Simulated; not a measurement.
**Zn$_{8}$Al$_{14}$GaO$_{32}$: geometry relaxation (part 1 of 3)**

System: Zn$_{8}$Al$_{14}$GaO$_{32}$ (defect cell, 55 atoms in the cell).
Method: DFT, PBEsol, PAW, plane waves.

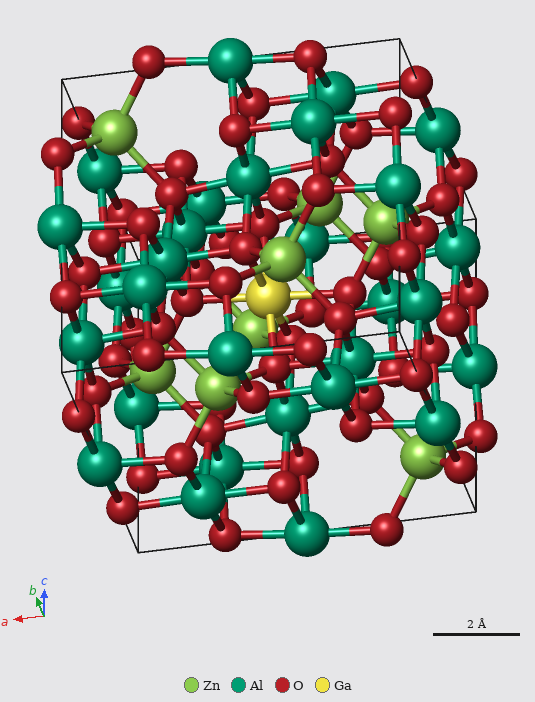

*The starting structure (ball-and-stick view of the cell of the calculation, seen at an oblique angle).*

### The input
```yaml
crystal:
  lattice:
    - [8.090807, 0.000000, 0.000000]
    - [0.000000, 8.090807, 0.000000]
    - [0.000000, 0.000000, 8.090807]
  atoms:
    - { symbol: Zn, position: [0.871426, 0.375343, 0.371056] }
    - { symbol: Zn, position: [0.373871, 0.871381, 0.378387] }
    - { symbol: Zn, position: [0.377863, 0.372888, 0.876639] }
    - { symbol: Zn, position: [0.127620, 0.126872, 0.128926] }
    - { symbol: Zn, position: [0.872087, 0.875077, 0.877786] }
    - { symbol: Zn, position: [0.623192, 0.620858, 0.128538] }
    - { symbol: Zn, position: [0.624412, 0.128422, 0.624843] }
    - { symbol: Zn, position: [0.124873, 0.621411, 0.625587] }
    - { symbol: Al, position: [0.500559, 0.997862, 0.995925] }
    - { symbol: Al, position: [0.749883, 0.250799, 0.002350] }
    - { symbol: Al, position: [0.751259, 0.007677, 0.251721] }
    - { symbol: Al, position: [0.000179, 0.498038, 0.996064] }
    - { symbol: Al, position: [0.252578, 0.747241, 0.002188] }
    - { symbol: Al, position: [0.004379, 0.999302, 0.497413] }
    - { symbol: Al, position: [0.250706, 0.498841, 0.248713] }
    - { symbol: Al, position: [0.500186, 0.248746, 0.250849] }
    - { symbol: Al, position: [0.749883, 0.749260, 0.501698] }
    - { symbol: Al, position: [0.253336, 0.003642, 0.749799] }
    - { symbol: Al, position: [0.748415, 0.501652, 0.751014] }
    - { symbol: Al, position: [0.996714, 0.752184, 0.253580] }
    - { symbol: Al, position: [0.997957, 0.251480, 0.747660] }
    - { symbol: Al, position: [0.502548, 0.750933, 0.751498] }
    - { symbol: O, position: [0.512512, 0.009895, 0.231495] }
    - { symbol: O, position: [0.734856, 0.237805, 0.231559] }
    - { symbol: O, position: [0.515125, 0.236717, 0.010619] }
    - { symbol: O, position: [0.737780, 0.017335, 0.012197] }
    - { symbol: O, position: [0.011395, 0.516979, 0.232163] }
    - { symbol: O, position: [0.233922, 0.737506, 0.238988] }
    - { symbol: O, position: [0.010013, 0.736592, 0.014923] }
    - { symbol: O, position: [0.238000, 0.512902, 0.012375] }
    - { symbol: O, position: [0.008885, 0.015455, 0.736992] }
    - { symbol: O, position: [0.236848, 0.232772, 0.737897], spin: 0.091 }
    - { symbol: O, position: [0.014244, 0.238371, 0.509897], spin: 0.091 }
    - { symbol: O, position: [0.236634, 0.015088, 0.506410], spin: 0.091 }
    - { symbol: O, position: [0.260989, 0.265442, 0.263859], spin: 0.091 }
    - { symbol: O, position: [0.484654, 0.484436, 0.265342], spin: 0.091 }
    - { symbol: O, position: [0.485374, 0.263644, 0.487017], spin: 0.091 }
    - { symbol: O, position: [0.263846, 0.484735, 0.485074], spin: 0.091 }
    - { symbol: O, position: [0.514896, 0.511733, 0.737437], spin: 0.091 }
    - { symbol: O, position: [0.734178, 0.734216, 0.735132] }
    - { symbol: O, position: [0.515117, 0.738058, 0.515826], spin: 0.091 }
    - { symbol: O, position: [0.738024, 0.513035, 0.509226], spin: 0.091 }
    - { symbol: O, position: [0.764545, 0.765828, 0.261080] }
    - { symbol: O, position: [0.989729, 0.982918, 0.267177] }
    - { symbol: O, position: [0.986704, 0.761656, 0.483935] }
    - { symbol: O, position: [0.761909, 0.984278, 0.483369] }
    - { symbol: O, position: [0.763313, 0.257150, 0.763343] }
    - { symbol: O, position: [0.988562, 0.485803, 0.764760] }
    - { symbol: O, position: [0.985854, 0.261910, 0.989127] }
    - { symbol: O, position: [0.762977, 0.487104, 0.986120] }
    - { symbol: O, position: [0.263255, 0.766836, 0.762334] }
    - { symbol: O, position: [0.488841, 0.985597, 0.763464] }
    - { symbol: O, position: [0.485317, 0.764531, 0.989381] }
    - { symbol: O, position: [0.266976, 0.987084, 0.984064] }
    - { symbol: Ga, position: [0.501279, 0.497902, 0.499124], spin: 0.091 }
  symmetry: { detect: false }
kpoints:
  mp_grid: { grid: [1, 1, 1], shift: [0.25, 0.25, 0.25] }
hamiltonian:
  xc: pbesol
magnetization:
  spin_polarized: true
scf:
  occupations: { method: fermi_dirac, width: 0.01 }
relax:
  f_tol: 0.03
  max_steps: 80
  escape_saddle: false
  adjacent_minimum: "off"
output:
  forces: true
  eigenvalues: true
  populations: true
```

Run as:
```bash
dft run in.yaml --threads 8 --pin off --max-ram 13300MiB --runs-dir r --events-out ev --progress --plain
```

### Output
```
Pseudopotentials: kind: paw
Functional definition: PBEsol
  exchange = pbesol_x
  correlation = pbesol_c
Crystal: 55 atoms, lattice volume = 529.634 Å³
Basis set: ecut = 420 eV, 10395 PW (Γ), exchange–correlation on 120×120×120 points (8 copies of the dense FFT grid, shifted against one another)
Bands: 228, of which v1, the nominal top of the filled ones, is band 172 counted from 1 (171 counted from 0)
Symmetry: 1 space group operations
k-points: 1
Non-local potential: Zn, projectors of the file, l = 0: 2, l = 1: 2, l = 2: 3, l = 3: 1
Non-local potential: Al, projectors of the file, l = 0: 2, l = 1: 2, l = 2: 1
Non-local potential: O, projectors of the file, l = 0: 2, l = 1: 2, l = 2: 1
Non-local potential: Ga, projectors of the file, l = 0: 2, l = 1: 2, l = 2: 3, l = 3: 1
PAW form: soft (Blöchl's): semilocal exchange-correlation on the pseudo side does not see the compensation charge
PAW frozen core: Zn, regenerated for the run's functional, and the local potential with it (the file was generated under x = pbe(κ = 0.804, μ = 0.2195149727645171), c = pbe(β = 0.06672455060314922))
PAW frozen core: Al, regenerated for the run's functional, and the local potential with it (the file was generated under x = pbe(κ = 0.804, μ = 0.2195149727645171), c = pbe(β = 0.06672455060314922))
PAW frozen core: O, regenerated for the run's functional, and the local potential with it (the file was generated under x = pbe(κ = 0.804, μ = 0.2195149727645171), c = pbe(β = 0.06672455060314922))
PAW frozen core: Ga, regenerated for the run's functional, and the local potential with it (the file was generated under x = pbe(κ = 0.804, μ = 0.2195149727645171), c = pbe(β = 0.06672455060314922))
PAW one-centre angular grid: Zn, 590 points (default); XC on 64 Gauss nodes
PAW one-centre angular grid: Al, 110 points (default); XC on 64 Gauss nodes
PAW one-centre angular grid: O, 110 points (default); XC on 64 Gauss nodes
PAW one-centre angular grid: Ga, 590 points (default); XC on 64 Gauss nodes
Initial density: superposition of atomic densities (chi_scale 0.1, normalization cell, long waves kept (reshape's long-wave potential 0.40 eV rms))
Starting moments: Σ|m| = 1.001 μB on 11 of 55 sites
Initial wavefunctions: pseudopotential atomic-orbital guess
Functional: x = pbesol(κ = 0.804, μ = 0.12345679012345678), c = pbesol(β = 0.046)
SCF iter   1: F=—  HF=-55351.914523 eV  |F-HF|=—  |Δ(HF+E_count)|=         —  Δρ=6.26e-2 (↑5.94e-2 ↓6.26e-2)  dr2=6.27e1  dr2_m=3.06e-1  M=0.999 μB ∫|m|=1.092 μB  β_m=0.30  ethr=3.10e-3  ⟨swp⟩=6.0  Hψ=1842  notcnv=0  defer=59
preconditioner: auto → Resta (q_TF=auto, 2.538 Å⁻¹)  ε∞=4.1  [insulator: Δε(μ)=0.061 eV  Ē_g=17.021 eV  σ=0.010 eV  W_gap=0.91  n_scr=146 (ndim 8)  ℏωp=29.9 eV  f_vac=0.000  D(μ)=8.62/eV (n_scr^D=32)  ε∞_Penn≈4.1]
spin=Collinear: Resta preconditioning applied to the charge; magnetization (m = ρ↑ − ρ↓) channel mixes plain (no charge-response kernel on spin).
SCF iter   2: F=—  HF=-55340.322675 eV  |F-HF|=—  |Δ(HF+E_count)|=    1.16e1  Δρ=4.41e-2 (↑3.88e-2 ↓4.41e-2)  dr2=3.20e1  dr2_m=3.48e-1  M=0.997 μB ∫|m|=1.108 μB  β_m=0.30  ethr=3.10e-3  ⟨swp⟩=2.0  Hψ=824  notcnv=0  defer=94
SCF iter   3: F=—  HF=-55337.089850 eV  |F-HF|=—  |Δ(HF+E_count)|=    3.23e0  Δρ=3.64e-2 (↑3.08e-2 ↓3.64e-2)  dr2=2.53e1  dr2_m=2.58e-1  M=1.000 μB ∫|m|=1.105 μB  β_m=0.30  ethr=3.10e-3  ⟨swp⟩=2.0  Hψ=830  notcnv=0  defer=94
SCF iter   4: F=—  HF=-55335.478408 eV  |F-HF|=—  |Δ(HF+E_count)|=    1.61e0  Δρ=3.22e-2 (↑2.93e-2 ↓3.22e-2)  dr2=2.33e1  dr2_m=1.19e-1  M=1.000 μB ∫|m|=1.104 μB  β_m=0.30  ethr=3.10e-3  ⟨swp⟩=3.0  Hψ=694  notcnv=0  defer=94
SCF iter   5: F=—  HF=-55333.564411 eV  |F-HF|=—  |Δ(HF+E_count)|=    1.91e0  Δρ=2.22e-2 (↑1.48e-2 ↓2.22e-2)  dr2=4.89e0  dr2_m=6.10e-1  M=2.814 μB ∫|m|=2.838 μB  β_m=0.30  ethr=3.10e-3  ⟨swp⟩=2.0  Hψ=550  notcnv=0  defer=94
SCF iter   6: F=—  HF=-55333.189109 eV  |F-HF|=—  |Δ(HF+E_count)|=   3.75e-1  Δρ=1.26e-2 (↑1.15e-2 ↓1.26e-2)  dr2=7.93e-1  dr2_m=4.10e-1  M=2.999 μB ∫|m|=3.043 μB  β_m=0.30  ethr=1.43e-3  ⟨swp⟩=2.0  Hψ=385  notcnv=0  defer=94
SCF iter   7: F=—  HF=-55333.411671 eV  |F-HF|=—  |Δ(HF+E_count)|=   2.23e-1  Δρ=2.27e-2 (↑9.17e-3 ↓2.27e-2)  dr2=5.50e0  dr2_m=3.89e-1  M=2.043 μB ∫|m|=2.171 μB  β_m=0.30  ethr=2.31e-4  ⟨swp⟩=3.0  Hψ=746  notcnv=0  defer=94
SCF iter   8: F=—  HF=-55333.385639 eV  |F-HF|=—  |Δ(HF+E_count)|=   2.60e-2  Δρ=1.54e-2 (↑5.74e-3 ↓1.54e-2)  dr2=1.30e0  dr2_m=3.88e-1  M=3.000 μB ∫|m|=3.076 μB  β_m=0.30  ethr=2.31e-4  ⟨swp⟩=2.0  Hψ=744  notcnv=0  defer=94
SCF iter   9: F=—  HF=-55333.417135 eV  |F-HF|=—  |Δ(HF+E_count)|=   3.15e-2  Δρ=1.40e-2 (↑4.84e-3 ↓1.40e-2)  dr2=1.38e0  dr2_m=2.72e-1  M=3.000 μB ∫|m|=3.109 μB  β_m=0.30  ethr=2.31e-4  ⟨swp⟩=2.0  Hψ=670  notcnv=0  defer=94
SCF iter  10: F=—  HF=-55333.425972 eV  |F-HF|=—  |Δ(HF+E_count)|=   8.84e-3  Δρ=1.03e-2 (↑4.31e-3 ↓1.03e-2)  dr2=8.94e-1  dr2_m=1.33e-1  M=3.000 μB ∫|m|=3.124 μB  β_m=0.30  ethr=2.31e-4  ⟨swp⟩=2.0  Hψ=529  notcnv=0  defer=94
SCF iter  11: F=—  HF=-55333.392626 eV  |F-HF|=—  |Δ(HF+E_count)|=   3.33e-2  Δρ=4.80e-3 (↑3.63e-3 ↓4.80e-3)  dr2=1.08e-1  dr2_m=6.41e-2  M=3.000 μB ∫|m|=3.135 μB  β_m=0.30  ethr=2.31e-4  ⟨swp⟩=2.0  Hψ=381  notcnv=0  defer=94
Mixer restart at iter 11: flushing history
spin-set hold released at iteration 11 (site moments contracting): the magnetisation degrees of freedom join the quasi-Newton model from the next iteration; the mixer history was flushed
SCF iter  12: F=—  HF=-55333.399092 eV  |F-HF|=—  |Δ(HF+E_count)|=   6.47e-3  Δρ=4.63e-3 (↑2.65e-3 ↓4.63e-3)  dr2=5.71e-2  dr2_m=5.52e-2  M=3.000 μB ∫|m|=3.148 μB  β_m=0.35  ethr=3.15e-5  ⟨swp⟩=2.0  Hψ=669  notcnv=0  defer=94
SCF iter  13: F=—  HF=-55333.409749 eV  |F-HF|=—  |Δ(HF+E_count)|=   1.07e-2  Δρ=2.75e-3 (↑2.10e-3 ↓2.75e-3)  dr2=5.73e-2  dr2_m=1.73e-2  M=3.000 μB ∫|m|=3.161 μB  β_m=0.35  ethr=1.67e-5  ⟨swp⟩=3.0  Hψ=670  notcnv=0  defer=94
SCF iter  14: F=—  HF=-55333.427577 eV  |F-HF|=—  |Δ(HF+E_count)|=   1.78e-2  Δρ=7.46e-3 (↑8.77e-4 ↓7.46e-3)  dr2=3.52e-1  dr2_m=7.37e-2  M=3.000 μB ∫|m|=3.182 μB  β_m=0.06  ethr=1.67e-5  ⟨swp⟩=2.5  Hψ=663  notcnv=0  defer=94  recentre
SCF iter  15: F=—  HF=-55333.410469 eV  |F-HF|=—  |Δ(HF+E_count)|=   1.71e-2  Δρ=2.16e-3 (↑1.57e-3 ↓2.16e-3)  dr2=6.36e-3  dr2_m=1.55e-2  M=3.000 μB ∫|m|=3.169 μB  β_m=0.14  ethr=1.67e-5  ⟨swp⟩=2.0  Hψ=602  notcnv=0  defer=94
SCF iter  16: F=—  HF=-55333.418242 eV  |F-HF|=—  |Δ(HF+E_count)|=   7.77e-3  Δρ=1.73e-3 (↑5.66e-4 ↓1.73e-3)  dr2=1.48e-2  dr2_m=4.48e-3  M=3.000 μB ∫|m|=3.194 μB  β_m=0.19  ethr=1.85e-6  ⟨swp⟩=2.5  Hψ=787  notcnv=0  defer=94
SCF iter  17: F=—  HF=-55333.417895 eV  |F-HF|=—  |Δ(HF+E_count)|=   3.48e-4  Δρ=4.65e-4 (↑4.27e-4 ↓4.65e-4)  dr2=1.68e-3  dr2_m=3.92e-4  M=3.000 μB ∫|m|=3.199 μB  β_m=0.28  ethr=1.85e-6  ⟨swp⟩=2.0  Hψ=516  notcnv=0  defer=94
SCF iter  18: F=—  HF=-55333.417709 eV  |F-HF|=—  |Δ(HF+E_count)|=   1.86e-4  Δρ=3.02e-4 (↑1.72e-4 ↓3.02e-4)  dr2=7.14e-4  dr2_m=1.01e-4  M=3.000 μB ∫|m|=3.201 μB  β_m=0.32  ethr=4.91e-7  ⟨swp⟩=2.0  Hψ=672  notcnv=0  defer=94
SCF iter  19: F=—  HF=-55333.417677 eV  |F-HF|=—  |Δ(HF+E_count)|=   3.21e-5  Δρ=1.92e-4 (↑8.86e-5 ↓1.92e-4)  dr2=3.00e-4  dr2_m=5.86e-5  M=3.000 μB ∫|m|=3.201 μB  β_m=0.32  ethr=2.08e-7  ⟨swp⟩=2.0  Hψ=643  notcnv=0  defer=94
SCF iter  20: F=—  HF=-55333.417672 eV  |F-HF|=—  |Δ(HF+E_count)|=   5.33e-6  Δρ=1.43e-4 (↑5.28e-5 ↓1.43e-4)  dr2=1.04e-4  dr2_m=2.61e-5  M=3.000 μB ∫|m|=3.202 μB  β_m=0.34  ethr=8.74e-8  ⟨swp⟩=2.0  Hψ=509  notcnv=0  defer=94
relax step   1: F+E_penalty+E_count = -55333.41767497 eV  Δ(F+E_penalty+E_count) = +0.000e0 eV  max|allowed force component| = 1.603e0 eV/Å  Δτ_max = 0.0000 Å  (24 SCF iters, dr2 threshold 2.25e-5 eV, accepted)
Initial density: handed on by an earlier stage of this run
Starting moments: Σ|m| = 1.001 μB on 11 of 55 sites; this step starts from the density that it was given
Initial wavefunctions: those handed on with the density
preconditioner: auto → Resta (q_TF=auto, 2.538 Å⁻¹)  ε∞=4.6  [insulator: Δε(μ)=0.069 eV  Ē_g=15.745 eV  σ=0.010 eV  W_gap=0.94  n_scr=146 (ndim 8)  ℏωp=29.9 eV  f_vac=0.002  D(μ)=6.03/eV (n_scr^D=26)  ε∞_Penn≈4.6]
spin=Collinear: Resta preconditioning applied to the charge; magnetization (m = ρ↑ − ρ↓) channel mixes plain (no charge-response kernel on spin).
relax step   2: F+E_penalty+E_count = -55334.44004372 eV  Δ(F+E_penalty+E_count) = -1.022e0 eV  max|allowed force component| = 1.022e0 eV/Å  Δτ_max = 0.1184 Å  (14 SCF iters, dr2 threshold 1.00e-4 eV, accepted)
preconditioner: auto → Resta (q_TF=auto, 2.538 Å⁻¹)  ε∞=4.6  [insulator: Δε(μ)=0.045 eV  Ē_g=15.804 eV  σ=0.010 eV  W_gap=0.81  n_scr=146 (ndim 8)  ℏωp=29.9 eV  f_vac=0.004  D(μ)=17.40/eV (n_scr^D=122)  ε∞_Penn≈4.6]
spin=Collinear: Resta preconditioning applied to the charge; magnetization (m = ρ↑ − ρ↓) channel mixes plain (no charge-response kernel on spin).
```

Timing: a run of the PBEsol relaxation behind this (55 atoms in its input) took 63 s of wall time on 8 threads of Intel Xeon Platinum 8259CL. The host was shared, and the program was a development build.
